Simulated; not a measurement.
# Magnetic state of 1 ML Ni on Ru(0001), fcc site, 3 substrate layers from several starts

Does 1 ML Ni on Ru(0001), fcc site, 3 substrate layers prefer parallel or opposed moments?

Method: PBEsol; plane-wave spin-polarised DFT, collinear, PAW, relaxation of atoms; PAW set soft_1.

**1. Set-up**

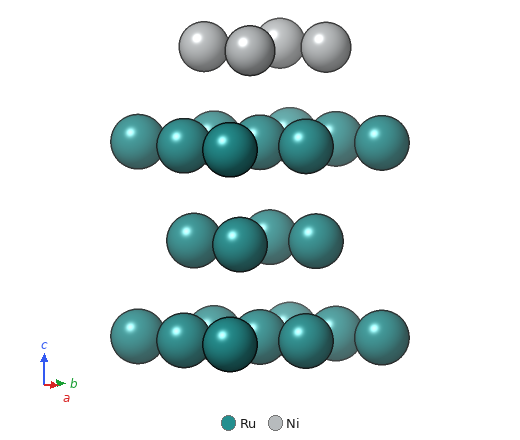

Start, viewed from the side, with the c axis up; ruthenium teal, nickel light grey. 2×2×1 cells are drawn. Some periodic images of atoms are drawn too.

The cell holds 4 atoms: 3 Ru and 1 Ni. Its edges and angles: a = 2.706 Å, b = 2.706 Å, c = 20.351 Å, α = 90.0°, β = 90.0°, γ = 120.0°. pseudomorphic film on the measured substrate lattice, hard-sphere layer spacings, unrelaxed, 14 A of vacuum. Vacuum lies along c.

Coordinates:

```cif
data_structure
_symmetry_space_group_name_H-M 'P 1'
_symmetry_Int_Tables_number 1
_cell_length_a 2.7058
_cell_length_b 2.7058
_cell_length_c 20.3514
_cell_angle_alpha 90.000
_cell_angle_beta 90.000
_cell_angle_gamma 120.000
_cell_volume 129.04
loop_
_atom_site_label
_atom_site_type_symbol
_atom_site_fract_x
_atom_site_fract_y
_atom_site_fract_z
_atom_site_occupancy
Ru1 Ru 0.00000 0.00000 0.34396 1
Ru2 Ru 0.66667 0.33333 0.44916 1
Ru3 Ru 0.00000 0.00000 0.55436 1
Ni4 Ni 0.33333 0.66667 0.65604 1
```

**2. A first, coarse relaxation**

The free atoms are relaxed at fixed cell.

Contents of input.yaml:

```yaml
crystal:
  lattice:
    - [2.7058, 0.0, 0.0]
    - [-1.3529, 2.343292, 0.0]
    - [0.0, 0.0, 20.351364]
  atoms:
    - { symbol: Ru, position: [0.0, 0.0, 0.343957] }
    - { symbol: Ru, position: [0.666667, 0.333333, 0.449157] }
    - { symbol: Ru, position: [0.0, 0.0, 0.554356] }
    - { symbol: Ni, position: [0.333333, 0.666667, 0.656043], spin: 1.0 }
magnetization:
  spin_polarized: true
kpoints:
  mp_grid: { grid: [10, 10, 1] }
hamiltonian:
  xc: pbesol
  pseudopotentials: { kind: paw, paw: { folder: soft_1 }, xc_functional: pbe }
scf:
  occupations: { method: fermi_dirac, width: 0.15 }
  lower_state_search: "off"
relax:
  adjacent_minimum: "off"
  f_tol: 0.05
  max_steps: 40
```

The run is started by

```sh
$ dft run input.yaml --threads 4 --pin off --max-ram 8192MiB --backend cpu --events-out ev --progress --plain --runs-dir out
```

Numbers of over 12 decimals in the logs are rounded to 6 here.

Output:

```text
Warning: the atoms were moved onto the symmetric positions of the space group found under crystal.symmetry.tolerance 1.0e-5 (fractional; no operation is sought that the atoms, as they stand in a round, miss by more than twice it, and no atom is moved by as much as it), and the run uses the moved positions. Before a round's move an operation carried an atom to 2.71e-6 Å from where it should land, the largest such dist [...]
band count auto-derived: 42 (N_el = 66.0; filled up to band 33; 41 by the electrons, moments and atoms)
Engine: dft, aarch64-unknown-linux-gnu
Pseudopotentials: kind: paw
Pseudopotential: Ru, paw, valence charge 16, recommended cutoff 420 eV (normal), soft_1/Ru.paw
Pseudopotential: Ni, paw, valence charge 18, recommended cutoff 420 eV (normal), soft_1/Ni.paw
Functional definition: PBEsol
  exchange = pbesol_x
  correlation = pbesol_c
Crystal: 4 atoms, lattice volume = 129.037 Å³
Basis set: ecut = 420 eV, 2559 PW (Γ), exchange–correlation on 40×40×288 points (8 copies of the dense FFT grid, shifted against one another)
Bands: 42, of which v1, the nominal top of the filled ones, is band 33 counted from 1 (32 counted from 0)
Symmetry: 6 space group operations
Space group: P3m1 (ITA 156), of the structure as read, at distance tolerance 5.1e-5 Å
Magnetic group: BNS 156.49 (UNI 1279), of the structure as read, at distance tolerance 5.1e-5 Å
k-points: 14 of 100 (time reversal used)
Non-local potential: Ru, projectors of the file, l = 0: 3, l = 1: 2, l = 2: 2, l = 3: 1
Non-local potential: Ni, projectors of the file, l = 0: 3, l = 1: 2, l = 2: 3, l = 3: 1
PAW form: soft (Blöchl's): semilocal exchange-correlation on the pseudo side does not see the compensation charge
PAW frozen core: Ru, regenerated for the run's functional, and the local potential with it (the file was generated under x = pbe(κ = 0.804, μ = 0.219515), c = pbe(β = 0.066725))
PAW frozen core: Ni, regenerated for the run's functional, and the local potential with it (the file was generated under x = pbe(κ = 0.804, μ = 0.219515), c = pbe(β = 0.066725))
PAW one-centre angular grid: Ru, 590 points (default); XC on 64 Gauss nodes
PAW one-centre angular grid: Ni, 590 points (default); XC on 64 Gauss nodes
Initial density: superposition of atomic densities (neutral atoms: chi_scale 0, normalization atom)
Starting moments: Σ|m| = 1 μB on 1 of 4 sites
Initial wavefunctions: pseudopotential atomic-orbital guess
Functional: x = pbesol(κ = 0.804, μ = 0.123457), c = pbesol(β = 0.046)
SCF iter   1: F=—  HF=-23257.252767 eV  |F-HF|=—  |Δ(HF+E_count)|=         —  Δρ=1.07e-1 (↑5.18e-2 ↓1.07e-1)  dr2=9.01e1  dr2_m=1.58e0  M=0.107 μB ∫|m|=0.129 μB  β_m=0.30  ethr=3.10e-3  ⟨swp⟩=8.4  Hψ=5510  notcnv=0
preconditioner: auto → LDOS  [metal: Δε(μ)=0.026 eV  Ē_g=6.656 eV  σ=0.150 eV  W_gap=0.04  n_scr=14 (ndim 8)  ℏωp=19.1 eV  f_vac=0.517  D(μ)=3.29/eV (n_scr^D=12)]
spin=Collinear: LDOS preconditioning applied to the charge; magnetization (m = ρ↑ − ρ↓) channel mixes plain (no charge-response kernel on spin).
SCF iter   2: F=—  HF=-23253.194144 eV  |F-HF|=—  |Δ(HF+E_count)|=    4.06e0  Δρ=3.24e-2 (↑3.24e-2 ↓2.46e-2)  dr2=7.64e0  dr2_m=5.73e-2  M=0.494 μB ∫|m|=0.582 μB  β_m=0.30  ethr=3.10e-3  ⟨swp⟩=3.3  Hψ=2831  notcnv=0  defer=5
SCF iter   3: F=—  HF=-23252.348899 eV  |F-HF|=—  |Δ(HF+E_count)|=   8.45e-1  Δρ=1.02e-2 (↑1.02e-2 ↓9.24e-3)  dr2=4.17e-1  dr2_m=2.04e-2  M=0.503 μB ∫|m|=0.610 μB  β_m=1.00  ethr=3.10e-3  ⟨swp⟩=2.3  Hψ=2334  notcnv=0  defer=4
SCF iter   4: F=—  HF=-23252.294479 eV  |F-HF|=—  |Δ(HF+E_count)|=   5.44e-2  Δρ=7.97e-3 (↑6.30e-3 ↓7.97e-3)  dr2=4.05e-1  dr2_m=1.76e-3  M=0.518 μB ∫|m|=0.665 μB  β_m=1.00  ethr=6.32e-4  ⟨swp⟩=2.0  Hψ=1524  notcnv=0  defer=4
[...]
SCF iter  14: F=—  HF=-23252.280814 eV  |F-HF|=—  |Δ(HF+E_count)|=   2.67e-5  Δρ=4.05e-4 (↑4.05e-4 ↓3.11e-4)  dr2=2.31e-4  dr2_m=1.32e-4  M=0.289 μB ∫|m|=0.396 μB  β_m=0.61  ethr=7.15e-7  ⟨swp⟩=2.0  Hψ=1370  notcnv=0  defer=4
SCF iter  15: F=—  HF=-23252.281051 eV  |F-HF|=—  |Δ(HF+E_count)|=   2.37e-4  Δρ=2.19e-4 (↑2.19e-4 ↓1.50e-4)  dr2=2.08e-4  dr2_m=1.19e-5  M=0.226 μB ∫|m|=0.309 μB  β_m=0.58  ethr=3.50e-7  ⟨swp⟩=3.0  Hψ=2320  notcnv=0  defer=4
iter 16 did not close the SCF: its close was put off for a magnetic moment that had not settled (scf_convergence_deferred on its scf_iter line)
SCF iter  16: F=-23252.281076 eV  HF=-23252.281081 eV  |F-HF|=4.89e-6  |Δ(HF+E_count)|=   2.97e-5  Δρ=9.27e-5 (↑7.23e-5 ↓9.27e-5)  dr2=1.67e-5  dr2_m=6.05e-6  M=0.220 μB ∫|m|=0.299 μB  β_m=0.71  ethr=9.47e-8  ⟨swp⟩=3.2  Hψ=4527  notcnv=0
iter 17 did not close the SCF: its close was put off for a magnetic moment that had not settled (scf_convergence_deferred on its scf_iter line)
SCF iter  17: F=-23252.281066 eV  HF=-23252.281098 eV  |F-HF|=3.16e-5  |Δ(HF+E_count)|=   1.70e-5  Δρ=8.42e-5 (↑3.94e-5 ↓8.42e-5)  dr2=3.51e-5  dr2_m=2.51e-6  M=0.207 μB ∫|m|=0.280 μB  β_m=0.74  ethr=2.53e-8  ⟨swp⟩=3.0  Hψ=4393  notcnv=0
iter 18 did not close the SCF: its close was put off for a magnetic moment that had not settled (scf_convergence_deferred on its scf_iter line)
SCF iter  18: F=-23252.281103 eV  HF=-23252.281102 eV  |F-HF|=1.86e-7  |Δ(HF+E_count)|=   4.80e-6  Δρ=3.12e-5 (↑3.12e-5 ↓2.45e-5)  dr2=6.47e-7  dr2_m=8.44e-7  M=0.199 μB ∫|m|=0.269 μB  β_m=0.86  ethr=2.53e-8  ⟨swp⟩=2.4  Hψ=3828  notcnv=0
SCF iter  19: F=-23252.281090 eV  HF=-23252.281106 eV  |F-HF|=1.65e-5  |Δ(HF+E_count)|=   3.82e-6  Δρ=3.07e-5 (↑3.07e-5 ↓1.80e-5)  dr2=1.70e-5  dr2_m=7.60e-8  M=0.189 μB ∫|m|=0.255 μB  ethr=9.80e-10  ⟨swp⟩=1.1  Hψ=3999  notcnv=0
SCF 1 converged in 19 iterations: F = -23252.281090 eV  dr2 = 1.70e-5
[...]
relax step   1: F+E_penalty+E_count = -23252.28108973 eV  Δ(F+E_penalty+E_count) = +0.000e0 eV  max|allowed force component| = 1.090e0 eV/Å  Δτ_max = 0.0000 Å  (19 SCF iters, dr2 threshold 6.25e-5 eV, accepted)
[...]
relax step   2: F+E_penalty+E_count = -23252.32324930 eV  Δ(F+E_penalty+E_count) = -4.216e-2 eV  max|allowed force component| = 1.000e0 eV/Å  Δτ_max = 0.1950 Å  (16 SCF iters, dr2 threshold 7.42e-5 eV, accepted)
[...]
relax step   4: F+E_penalty+E_count = -23252.37786345 eV  Δ(F+E_penalty+E_count) = -1.240e-3 eV  max|allowed force component| = 1.624e-2 eV/Å  Δτ_max = 0.0098 Å  (15 SCF iters, accepted)
SCF converged after 15 iterations
Magnetization: 0.0001 μB (33.0000 up, 33.0000 down)
Absolute magnetization: 0.0001 μB (∫|ρ↑−ρ↓|, with the PAW one-centre terms)
Spin contamination: 0.0000 ħ² per cell (⟨S²⟩ above its minimum at these occupations)
Per-site moments (μB) at R_I (Å): [(-1.7036087468982425e-6, 1.057897), (-7.596278839456399e-6, 1.057897), (1.6022658721268775e-5, 1.044800), (7.704051107859623e-5, 1.044800)]
Free energy (F): -23252.377863 eV
Harris-Foulkes:  -23252.377863 eV  (|F-HF|=2.44e-10)
Internal energy: -23251.992005 eV  (E = F + TS)
E sigma→0 (E₀):  -23252.184934 eV
Entropy (-TS):   -0.385859 eV (-96.465 meV/atom)
Fermi energy:    5.916918 eV
--- Per-component energies (eV) ---
  E_band       = -1494.387391
  E_kinetic    = 1715.652258
  E_local      = -83134.341481  (includes V_loc(G=0)·N_el)
  E_nonlocal   = 1133.001792
  E_hartree    = 40518.866362
  E_xc         = -615.543966
  E_vxc        = -783.687270  (∫ρ·V_xc dr)
  E_paw        = -11945.381227  (= ΣΔE_a)
  E_vpaw       = -1462.746364  (= ΣTr[D̂ρ^β])
  E_aug_tail   = 0.002805  (compensation charges beyond the density's cutoff)
  E_ewald      = 29074.794273
  E_core_change = 0.957179  (= ΣΔE_core)
  E_smearing   = -0.385859  (= −TS)
  E_closure    = -0.000000  (closes the sum)
  Σ components = -23252.377863   (vs F -23252.377863, Δ=0.00e0)
--- Forces (eV/Å), atoms counted from 1 ---
  atom   1  Ru     0.00000000     0.00000000     0.00866018
  atom   2  Ru     0.00000000     0.00000000    -0.01624330
  atom   3  Ru    -0.00000000    -0.00000000     0.00713673
  atom   4  Ni     0.00000000     0.00000000     0.00043657
  max |Σ_I F_I| component: 9.82e-6 eV/Å
--- Relaxed structure (4 steps of the walk, 4 accepted, 0 SCFs on fresh bases) ---
  F+E_penalty+E_count = -23252.37786345 eV   max|allowed force component| = 1.624e-2 eV/Å
  atoms:
    - { symbol: Ru, position: [4.877965109794348e-18, 0, 0.349799] }
    - { symbol: Ru, position: [0.666667, 0.333333, 0.449737] }
    - { symbol: Ru, position: [-1.127031820948103e-18, 0, 0.553006] }
    - { symbol: Ni, position: [0.333333, 0.666667, 0.650971] }
```

Run time: 26 s. Hardware: 4 threads of Arm Neoverse V1, shared host; peak memory 0.48 GiB.

Step by step:

```
step  energy less that of the first step (eV)  largest force component (eV/Å)
   1                                   0.0000                          1.0898
   2                                  -0.0422                          1.0002
   3                                  -0.0955                          0.1776
   4                                  -0.0968                          0.0162
```

Forces are held to the 6 operations that the run works with; a distortion that breaks them can't arise in this run.

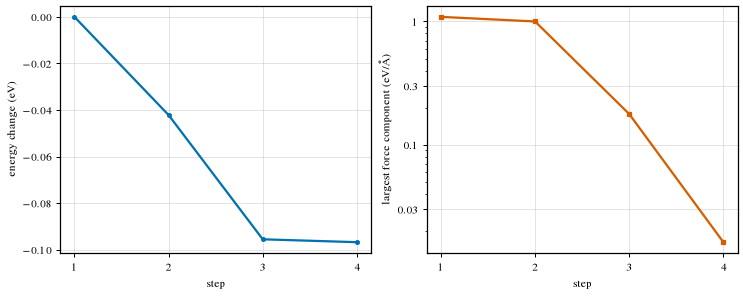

Energy and largest force along the relaxation.

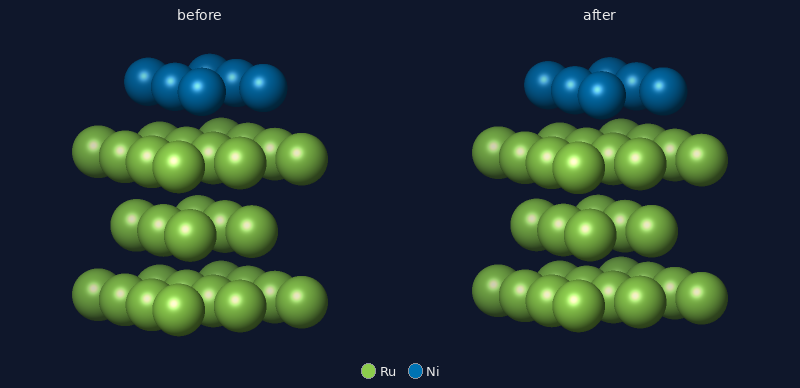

Before and after, at one scale.

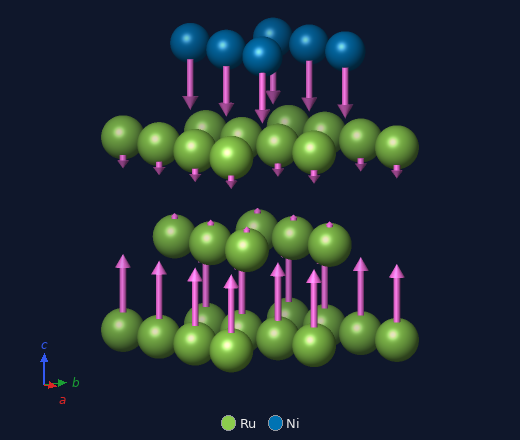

Displacements in the relaxation, exaggerated; the longest in the cell stands for 0.12 Å. 3×2×1 cells are drawn. Some periodic images of atoms are drawn too.

The atoms that moved most (Å):

```csv
atom,dx,dy,dz,length
Ru1,0.000,0.000,0.119,0.119
Ni4,0.000,0.000,-0.103,0.103
Ru3,0.000,0.000,-0.027,0.027
Ru2,0.000,0.000,0.012,0.012
```

The relaxed structure:

```xyz
4
Lattice="2.7058 0.0000 0.0000 -1.3529 2.3433 0.0000 0.0000 0.0000 20.3514" Properties=species:S:1:pos:R:3
Ru    0.0000    0.0000    7.1189
Ru    1.3529    0.7811    9.1528
Ru    0.0000    0.0000   11.2544
Ni    0.0000    1.5622   13.2481
```

The relaxation ends 24 meV an atom lower, with a largest force component of 0.016 eV/Å.

**3. Relaxation**

Starting from the last geometry, the atoms are relaxed further.

input.yaml, the sections that differ from step 2:

```yaml
crystal:
  lattice:
    - [2.70580027, 0.0, 0.0]
    - [-1.35290013, 2.34329177, 0.0]
    - [0.0, 0.0, 20.351364]
  atoms:
    - { symbol: Ru, position: [0.0, 0.0, 0.34979858] }
    - { symbol: Ru, position: [0.66666667, 0.33333333, 0.44973746] }
    - { symbol: Ru, position: [0.0, 0.0, 0.55300633] }
    - { symbol: Ni, position: [0.33333333, 0.66666667, 0.65097063], spin: 1.0 }
kpoints:
  mp_grid: { grid: [14, 14, 1] }
relax:
  adjacent_minimum: "off"
  f_tol: 0.01
  max_steps: 60
# magnetization, hamiltonian, scf: as in step 2
```

Output:

```text
[...]
Crystal: 4 atoms, lattice volume = 129.037 Å³
Basis set: ecut = 420 eV, 2559 PW (Γ), exchange–correlation on 40×40×288 points (8 copies of the dense FFT grid, shifted against one another)
Bands: 42, of which v1, the nominal top of the filled ones, is band 33 counted from 1 (32 counted from 0)
Symmetry: 6 space group operations
[...]
k-points: 24 of 196 (time reversal used)
[...]
Starting moments: Σ|m| = 1 μB on 1 of 4 sites
[...]
SCF iter   1: F=—  HF=-23257.274791 eV  |F-HF|=—  |Δ(HF+E_count)|=         —  Δρ=1.06e-1 (↑5.06e-2 ↓1.06e-1)  dr2=8.45e1  dr2_m=1.56e0  M=0.114 μB ∫|m|=0.139 μB  β_m=0.30  ethr=3.10e-3  ⟨swp⟩=9.0  Hψ=9755  notcnv=0
[...]
SCF iter  28: F=-23252.384034 eV  HF=-23252.384034 eV  |F-HF|=2.12e-8  |Δ(HF+E_count)|=   4.11e-9  Δρ=2.69e-6 (↑2.64e-6 ↓2.69e-6)  dr2=2.26e-8  dr2_m=1.35e-9  M=0.000 μB ∫|m|=0.000 μB  ethr=6.80e-10  ⟨swp⟩=2.1  Hψ=5998  notcnv=0
[...]
SCF 1 converged in 28 iterations: F = -23252.384034 eV  dr2 = 2.26e-8
[...]
relax step   1: F+E_penalty+E_count = -23252.38403385 eV  Δ(F+E_penalty+E_count) = +0.000e0 eV  max|allowed force component| = 2.146e-2 eV/Å  Δτ_max = 0.0000 Å  (28 SCF iters, dr2 threshold 2.50e-6 eV, accepted)
[...]
SCF 2 converged in 7 iterations: F = -23252.384050 eV  dr2 = 6.12e-10
relax step   2: F+E_penalty+E_count = -23252.38404964 eV  Δ(F+E_penalty+E_count) = -1.579e-5 eV  max|allowed force component| = 9.708e-3 eV/Å  Δτ_max = 0.0022 Å  (7 SCF iters, accepted)
SCF converged after 7 iterations
Magnetization: 0.0001 μB (33.0000 up, 33.0000 down)
Absolute magnetization: 0.0001 μB (∫|ρ↑−ρ↓|, with the PAW one-centre terms)
[...]
Per-site moments (μB) at R_I (Å): [(-4.370577947186692e-6, 1.057097), (-5.495226177540708e-6, 1.057097), (1.243422652898018e-5, 1.044941), (7.921681807594491e-5, 1.044941)]
Free energy (F): -23252.384050 eV
[...]
Internal energy: -23252.008749 eV  (E = F + TS)
E sigma→0 (E₀):  -23252.196399 eV
Entropy (-TS):   -0.375301 eV (-93.825 meV/atom)
Fermi energy:    5.909664 eV
[...]
--- Forces (eV/Å), atoms counted from 1 ---
  atom   1  Ru    -0.00000000    -0.00000000    -0.00970769
  atom   2  Ru    -0.00000000    -0.00000000     0.00352215
  atom   3  Ru     0.00000000     0.00000000     0.00375054
  atom   4  Ni    -0.00000000    -0.00000000     0.00243573
  max |Σ_I F_I| component: 7.38e-7 eV/Å
--- Relaxed structure (2 steps of the walk, 2 accepted, 0 SCFs on fresh bases) ---
  F+E_penalty+E_count = -23252.38404964 eV   max|allowed force component| = 9.708e-3 eV/Å
  atoms:
    - { symbol: Ru, position: [0, 0, 0.349905] }
    - { symbol: Ru, position: [0.666667, 0.333333, 0.449724] }
    - { symbol: Ru, position: [0, 0, 0.552949] }
    - { symbol: Ni, position: [0.333333, 0.666667, 0.650935] }
```

The job ended after 24 s (4 threads; peak memory 0.54 GiB; 92 s of CPU time).

Hardly anything moved in the relaxation; the energy changed by under 0.2 meV an atom.

(Part 1 of 2 ends here.)

[Logs and program files are shortened in this print: banners, set-up blocks, solver, clock and traceback lines can be left out without a mark of their own.]

[Logs are printed without paths, hosts, clocks, repeated set-up lines and the standing remarks that a program may print on its own settings, such as how far it seeks lower states.]

[Hosts, paths, dates, database ids (printed as entryN), source tags and the programs' standing remarks are cut or masked in the printed files.]

[Where a cell is said to come from a database of computed structures, the database is the Materials Project.]
